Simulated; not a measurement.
**RaS (hBN): equation of state**

Method: DFT PBEsol, scalar-relativistic, plane waves, PAW.

## 1. The system as given

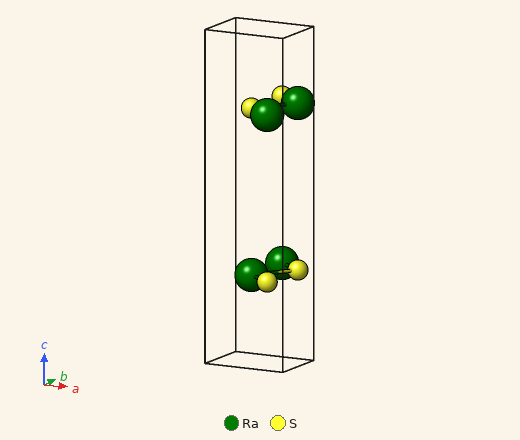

The starting structure, seen slightly off an axis (radium dark green, sulfur yellow). 1×2×1 cells are drawn. Atoms on the faces are drawn again on the opposite ones.

As a file:

```cif
data_structure
_symmetry_space_group_name_H-M 'P 1'
_symmetry_Int_Tables_number 1
_cell_length_a 5.2051
_cell_length_b 5.2051
_cell_length_c 15.6064
_cell_angle_alpha 90.000
_cell_angle_beta 90.000
_cell_angle_gamma 120.000
_cell_volume 366.17
loop_
_atom_site_label
_atom_site_type_symbol
_atom_site_fract_x
_atom_site_fract_y
_atom_site_fract_z
_atom_site_occupancy
Ra1 Ra 0.33333 0.66667 0.25000 1
Ra2 Ra 0.66667 0.33333 0.75000 1
S1 S 0.33333 0.66667 0.75000 1
S2 S 0.66667 0.33333 0.25000 1
```

An earlier run at PBEsol left this cell at 91.543 Å³/atom and 0.03 GPa (6×6×2 mesh).

Volume factors to run: 0.980, 1.020, 0.960, 1.040.

## 2. Scaling the volume by 0.980

The input, input.yaml:

```yaml
crystal:
  lattice:
    - [5.1701171187, 0.0, 0.0]
    - [-2.5850585594, 4.4774527654, 0.0]
    - [0.0, 0.0, 15.5016980796]
  atoms:
    - { symbol: Ra, position: [0.3333333333, 0.6666666667, 0.25] }
    - { symbol: Ra, position: [0.6666666667, 0.3333333333, 0.75] }
    - { symbol: S, position: [0.3333333333, 0.6666666667, 0.75] }
    - { symbol: S, position: [0.6666666667, 0.3333333333, 0.25] }
basis:
  ecutwfc: 600
  ecutrho_ratio: 5
kpoints:
  mp_grid: { grid: [6, 6, 2] }
hamiltonian:
  xc: pbesol
scf:
  occupations: { method: gaussian, width: 0.05 }
output:
  forces: true
  stress: true
  eigenvalues: true
relax:
  f_tol: 0.01
  max_steps: 40
  cell: { stress_tol: 0.1, fix: [volume] }
```

**Question.** How long does this run take on 4 threads of an x86-64 CPU, shared host, and how much memory does it need?

About 17 s, with a peak of 1.7 GiB.
